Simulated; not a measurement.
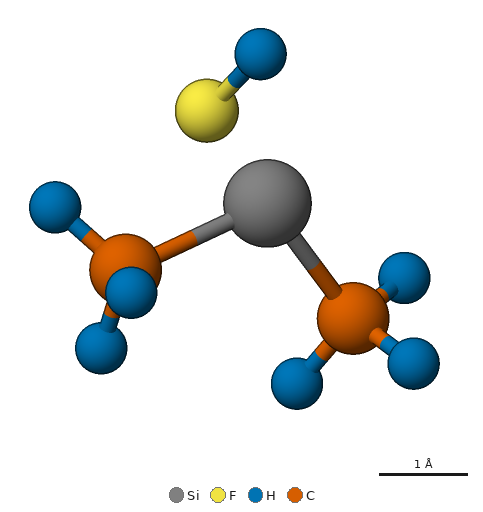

C2H7FSi, before the constrained relaxation. The picture is a ball-and-stick view, seen at a tilt.

The reaction that was planned forms F2–H3 and breaks Si1–F2, Si1–H3 (atoms numbered from 1 in input order).

Method: RKS PBE0-D4/def2-SVP.

Input
```yaml
crystal:
  periodic: [false, false, false]
  atoms:
    - {symbol: Si, position_ang: [0.753800, -0.208100, -0.081600]}
    - {symbol: F, position_ang: [0.544300, 0.350400, -1.997400]}
    - {symbol: H, position_ang: [1.652000, -0.051100, -1.708100]}
    - {symbol: C, position_ang: [0.211300, 1.397300, 0.774700]}
    - {symbol: C, position_ang: [-0.657600, -1.471600, 0.027700]}
    - {symbol: H, position_ang: [0.639100, 1.470600, 1.771600]}
    - {symbol: H, position_ang: [0.562600, 2.255000, 0.208500]}
    - {symbol: H, position_ang: [-0.871800, 1.482000, 0.868000]}
    - {symbol: H, position_ang: [-0.546900, -2.107000, 0.903400]}
    - {symbol: H, position_ang: [-0.648000, -2.118600, -0.845000]}
    - {symbol: H, position_ang: [-1.638800, -0.998800, 0.078200]}
basis:
  gaussian: {orbitals: def2-SVP}
hamiltonian: {xc: pbe0, dispersion: d4}
relax: {f_tol: 0.04, max_steps: 150, escape_saddle: false, constraints: [{distance: [1, 2]}, {distance: [0, 1]}, {distance: [0, 2]}]}
```

Launched with:
```bash
dft run in.yaml --threads 4 --pin off --events-out ev --progress --plain --max-ram 9574MiB
```

Q: What does the optimiser find from here?

A: After 5 geometry steps the energy has fallen by 1.47 kcal/mol. The largest force component left free by the constraints goes from 0.6 to 0.032 eV/Å. The largest move after the best rigid fit is that of H6, 0.46 Å. By element the largest moves are H 0.46 Å, F 0.23 Å, Si 0.13 Å, C 0.08 Å. Near-neighbour distances that change, for instance: C4–H6 1.087 → 1.104 Å, Si1–C4 1.899 → 1.883 Å. Bond angles that change, for instance: C4–Si1–C5 108.9° → 105.5°, Si1–C5–H11 112.5° → 110.3°, Si1–C4–H7 109.9° → 112.0°. Among other motions, groups turn about Si1–C4 by about 30°, Si1–C5 by about 25°.

Final geometry:

```xyz
11

Si    0.7685   -0.1774   -0.2092
F     0.3456    0.4272   -2.0751
H     1.4869    0.0482   -1.9150
C     0.2410    1.3388    0.7740
C    -0.5927   -1.4495    0.0605
H     0.3363    1.1340    1.8545
H     0.8647    2.2153    0.5451
H    -0.8148    1.5878    0.5718
H    -0.5944   -1.7775    1.1144
H    -0.4608   -2.3418   -0.5686
H    -1.5801   -1.0050   -0.1525
```

After the run, drawn alike:

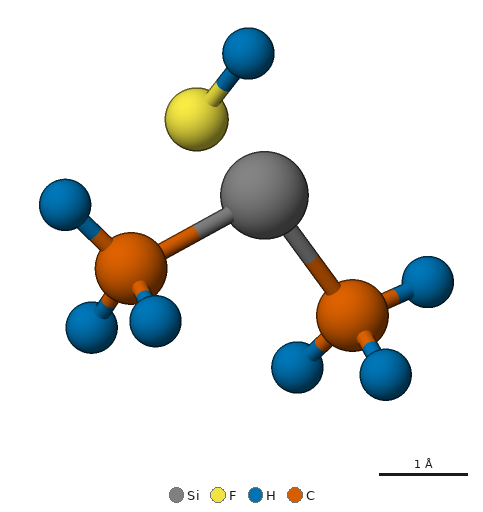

Run time: a run of the PBE0-D4/def2-SVP calculation behind this (11 atoms in its input) took 8.5 s of wall time on 4 threads of Arm Neoverse V1. The host was shared, and the program was a development build.
